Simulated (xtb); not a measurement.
# GeH3S (SMILES [S][GeH3]): a chain of runs

Aim: a geometry optimisation (doublet GeH3S, GFN2-xTB), then a structure relaxation (singlet SnF2, GFN2-xTB), then a geometry optimisation (doublet SnGeH3SF2, GFN2-xTB) of GeH3S and its partners. 

Program for the calculation: xtb 6.7.1.

1 further run of the same task is left out (set aside as unsound or not needed).

### 1 The structure to begin with

The species is GeH3S (5 atoms), meant as a doublet with charge 0. SMILES: `[S][GeH3]`. The coordinates come from a PBE0-D4/def2-TZVP relaxation. The run starts from this shape.

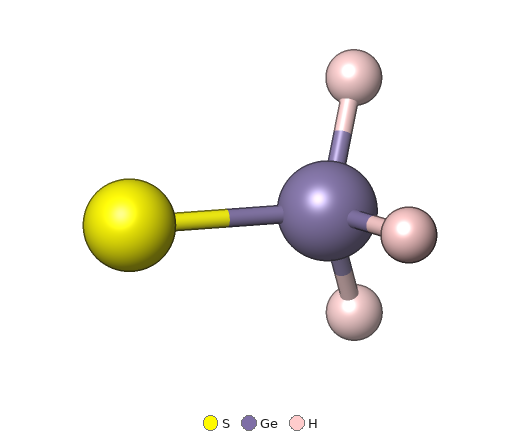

The structure, seen from a chosen angle (sulfur yellow, germanium purple, hydrogen pink).

### 2 A structure relaxation at GFN2-xTB (run 1)

Contents of input.xyz:

```xyz
5
start
S      1.40200    -0.32440     1.48050
Ge    -0.10780     0.00330    -0.09970
H     -1.01850     1.18750     0.25730
H      0.71780     0.32590    -1.35640
H     -0.94360    -1.26590    -0.32320
```

Launch:

```
$ xtb input.xyz --chrg 0 --uhf 1 -o tight --gfn 2 > xtb.out 2> xtb.err
```

Log:

```text
* xtb version 6.7.1
[...]
          :  # basis functions                  23          :
[...]
          :  # electrons                        13          :
[...]
          :  Hamiltonian                  GFN2-xTB          :
[...]
          :  net charge                          0          :
          :  unpaired electrons                  1          :
[...]
   *** convergence criteria satisfied after 13 iterations ***
[...]
   *** GEOMETRY OPTIMIZATION CONVERGED AFTER 9 ITERATIONS ***
[...]
   *** convergence criteria satisfied after 3 iterations ***
[...]
         ::                     SUMMARY                     ::
         :::::::::::::::::::::::::::::::::::::::::::::::::::::
         :: total energy              -6.680613275859 Eh    ::
         :: gradient norm              0.000002319979 Eh/a0 ::
         :: HOMO-LUMO gap              6.348363465118 eV    ::
         ::.................................................::
         :: SCC energy                -6.706391755995 Eh    ::
         :: -> isotropic ES           -0.001374678202 Eh    ::
         :: -> anisotropic ES          0.000494151343 Eh    ::
         :: -> anisotropic XC          0.001209218083 Eh    ::
         :: -> dispersion             -0.002175076137 Eh    ::
         :: repulsion energy           0.025778480136 Eh    ::
         :: add. restraining           0.000000000000 Eh    ::
         :: total charge               0.000000000000 e     ::
         :::::::::::::::::::::::::::::::::::::::::::::::::::::
[...]
          | TOTAL ENERGY               -6.680613275859 Eh   |
          | GRADIENT NORM               0.000002319979 Eh/α |
          | HOMO-LUMO GAP               6.348363465118 eV   |
           -------------------------------------------------
[...]
```

Standard error:

```text
normal termination of xtb
```

It also wrote xtbopt.xyz:

```text
5
 energy: -6.680613275859 gnorm: 0.000002319979 xtb: 6.7.1
S            1.35062930899515       -0.32975940288217        1.49638073947368
Ge          -0.06892264678211        0.00382231369411       -0.09686068478876
H           -0.97699924832708        1.14822380107732        0.24711180657317
H            0.64969535700780        0.32796159179502       -1.37400257500574
H           -0.90450277089376       -1.22384830368429       -0.31412928625235
```

Wall time 0.042 s (1 thread of Intel Xeon 6975P-C (Granite Rapids), shared host).

Step by step:

```
step  energy from the first frame kept (eV)
   0                                 0.0000
   1                                -0.0388
   2                                -0.0517
   3                                -0.0519
   4                                -0.0541
   5                                -0.0540
   6                                -0.0541
   7                                -0.0541
   8                                -0.0541
```

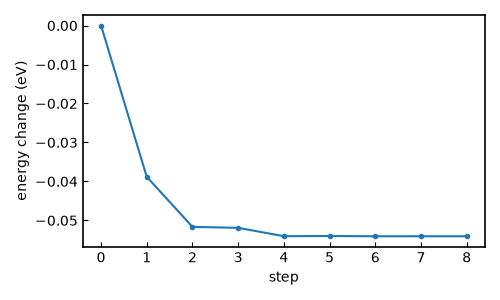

Energy along the run.

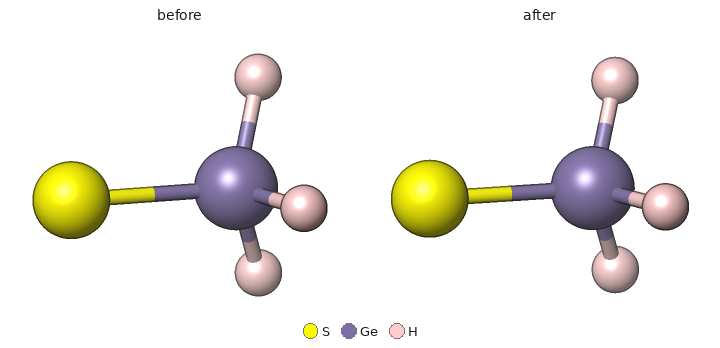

Before and after, at one scale.

After the run. Bond lengths: S1–Ge2 2.160 Å, Ge2–H3 1.501 Å, Ge2–H4 1.501 Å, Ge2–H5 1.501 Å. Angles: S1–Ge2–H3 110.3°, S1–Ge2–H4 110.3°, S1–Ge2–H5 110.3°, H3–Ge2–H4 108.7°, H3–Ge2–H5 108.7°, H4–Ge2–H5 108.7°.

### 3 SnF2: a geometry optimisation at GFN2-xTB (run 2)

Contents of struc.xyz:

```xyz
3
start
F     -1.442920     0.407000    -0.754420
Sn     0.332090     0.752970     0.266900
F      1.110840    -1.159970     0.487530
```

Launch:

```
$ xtb struc.xyz -o tight --chrg 0 -u 0 --gfn2 --parallel 1 | tee struc.out
```

Log:

```text
* xtb version 6.7.1
[...]
          :  # basis functions                  18          :
[...]
          :  # electrons                        18          :
[...]
          :  Hamiltonian                  GFN2-xTB          :
[...]
          :  net charge                          0          :
          :  unpaired electrons                  0          :
[...]
   *** convergence criteria satisfied after 17 iterations ***
[...]
   *** GEOMETRY OPTIMIZATION CONVERGED AFTER 1 ITERATIONS ***
[...]
   *** convergence criteria satisfied after 3 iterations ***
[...]
         ::                     SUMMARY                     ::
         :::::::::::::::::::::::::::::::::::::::::::::::::::::
         :: total energy             -11.700431463073 Eh    ::
         :: gradient norm              0.000045617475 Eh/a0 ::
         :: HOMO-LUMO gap              4.815149849867 eV    ::
         ::.................................................::
         :: SCC energy               -11.701133407996 Eh    ::
         :: -> isotropic ES            0.004899909856 Eh    ::
         :: -> anisotropic ES          0.009172016618 Eh    ::
         :: -> anisotropic XC         -0.002283745278 Eh    ::
         :: -> dispersion             -0.001053089044 Eh    ::
         :: repulsion energy           0.000701944923 Eh    ::
         :: add. restraining           0.000000000000 Eh    ::
         :: total charge               0.000000000000 e     ::
         :::::::::::::::::::::::::::::::::::::::::::::::::::::
[...]
          | TOTAL ENERGY              -11.700431463073 Eh   |
          | GRADIENT NORM               0.000045617475 Eh/α |
          | HOMO-LUMO GAP               4.815149849867 eV   |
           -------------------------------------------------
[...]
```

Standard error:

```text
normal termination of xtb
```

Run time: 0.029 s. Hardware: 1 thread of Intel Xeon 6975P-C (Granite Rapids), shared host.

### 4 SnGeH3SF2: a structure relaxation at GFN2-xTB (run 3)

Contents of struc.xyz:

```xyz
8

S      1.39202000    -0.30968000     1.48880000
Ge    -0.11778000     0.01802000    -0.09140000
H     -1.02848000     1.20222000     0.26560000
H      0.70782000     0.34062000    -1.34810000
H     -0.95358000    -1.25118000    -0.31490000
F      2.02252000    -0.54075000    -4.38729000
Sn     0.62311000     0.98741000    -4.52805000
F      1.51659000     2.30131000    -5.86589000
```

Launch:

```
$ xtb struc.xyz --uhf 1 -o tight --parallel 1 | tee run.log
```

Log:

```text
* xtb version 6.7.1
[...]
          :  # basis functions                  41          :
[...]
          :  # electrons                        31          :
[...]
          :  Hamiltonian                  GFN2-xTB          :
[...]
          :  net charge                          0          :
          :  unpaired electrons                  1          :
[...]
   *** convergence criteria satisfied after 99 iterations ***
[...]
   *** GEOMETRY OPTIMIZATION CONVERGED AFTER 96 ITERATIONS ***
[...]
   *** convergence criteria satisfied after 3 iterations ***
[...]
         ::                     SUMMARY                     ::
         :::::::::::::::::::::::::::::::::::::::::::::::::::::
         :: total energy             -18.391333336816 Eh    ::
         :: gradient norm              0.000245304342 Eh/a0 ::
         :: HOMO-LUMO gap              3.713070161007 eV    ::
         ::.................................................::
         :: SCC energy               -18.415769431704 Eh    ::
         :: -> isotropic ES            0.004482743991 Eh    ::
         :: -> anisotropic ES          0.006798821655 Eh    ::
         :: -> anisotropic XC         -0.000150675468 Eh    ::
         :: -> dispersion             -0.005797124679 Eh    ::
         :: repulsion energy           0.024436094888 Eh    ::
         :: add. restraining           0.000000000000 Eh    ::
         :: total charge              -0.000000000000 e     ::
         :::::::::::::::::::::::::::::::::::::::::::::::::::::
[...]
          | TOTAL ENERGY              -18.391333336816 Eh   |
          | GRADIENT NORM               0.000245304342 Eh/α |
          | HOMO-LUMO GAP               3.713070161007 eV   |
           -------------------------------------------------
[...]
```

Standard error:

```text
normal termination of xtb
```

Run time: 0.46 s. Hardware: 1 thread of Intel Xeon 6975P-C (Granite Rapids), shared host.

The path in brief:

```
step  energy from the first frame kept (eV)
   0                                 0.0000
   4                                -0.0594
   8                                -0.0626
  12                                -0.0649
  16                                -0.0682
  20                                -0.0779
  24                                -0.0849
  28                                -0.1015
  32                                -0.1143
  36                                -0.1260
  40                                -0.1491
  44                                -0.1622
  48                                -0.1650
  52                                -0.1686
  56                                -0.1720
  60                                -0.1731
  64                                -0.1744
  68                                -0.1776
  72                                -0.1782
  76                                -0.1793
  80                                -0.1819
  84                                -0.1830
  88                                -0.1843
  92                                -0.1852
  95                                -0.1853
```

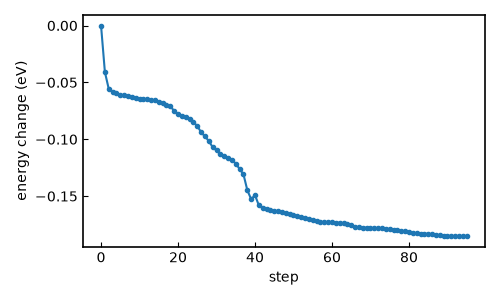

Energy along the run.

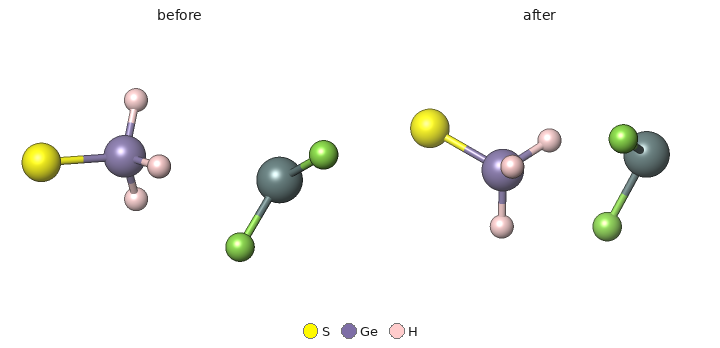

Before and after, at one scale.

After the run. Bond lengths: S1–Ge2 2.169 Å, F6–Sn7 2.097 Å, Sn7–F8 2.080 Å, Ge2–H3 1.539 Å, Ge2–H4 1.503 Å, Ge2–H5 1.495 Å. Angles: F6–Sn7–F8 102.5°, S1–Ge2–H3 106.9°, S1–Ge2–H4 110.8°, S1–Ge2–H5 110.7°, H3–Ge2–H4 106.9°, H3–Ge2–H5 108.6°, H4–Ge2–H5 112.6°.

### 5 Results

| quantity | value |
| --- | --- |
| run 1, GFN2-xTB: total energy at the end | -6.68061 Eh |
| run 1, GFN2-xTB: dipole moment | 1.90 D |
| run 1, GFN2-xTB: HOMO energy (partly filled) | -10.94 eV |
| run 1, GFN2-xTB: LUMO energy | -4.59 eV |
| run 1, GFN2-xTB: dispersion energy | -5.71 kJ/mol |
| run 1, GFN2-xTB: mean polarisability (D4 model) | 51.9 bohr³ |
| SnF2: total energy at the end | -11.70043 Eh |
| SnF2: dipole moment | 6.76 D |
| SnF2: HOMO energy | -12.32 eV |
| SnF2: LUMO energy | -7.50 eV |
| SnF2: HOMO–LUMO gap | 4.82 eV |
| SnF2: dispersion energy | -2.76 kJ/mol |
| SnF2: mean polarisability (D4 model) | 54.2 bohr³ |
| SnGeH3SF2: total energy at the end | -18.39133 Eh |
| SnGeH3SF2: dipole moment | 6.83 D |
| SnGeH3SF2: HOMO energy (partly filled) | -10.93 eV |
| SnGeH3SF2: LUMO energy | -7.22 eV |
| SnGeH3SF2: dispersion energy | -15.22 kJ/mol |
| SnGeH3SF2: mean polarisability (D4 model) | 105.8 bohr³ |

In words: The optimisation (run 1, GFN2-xTB) took 9 steps and changed the energy by -0.054 eV. The optimisation (SnGeH3SF2) took 96 steps and changed the energy by -0.185 eV. Mulliken charges (SnGeH3SF2) run from -0.39 on F6 to +0.67 on Sn7.
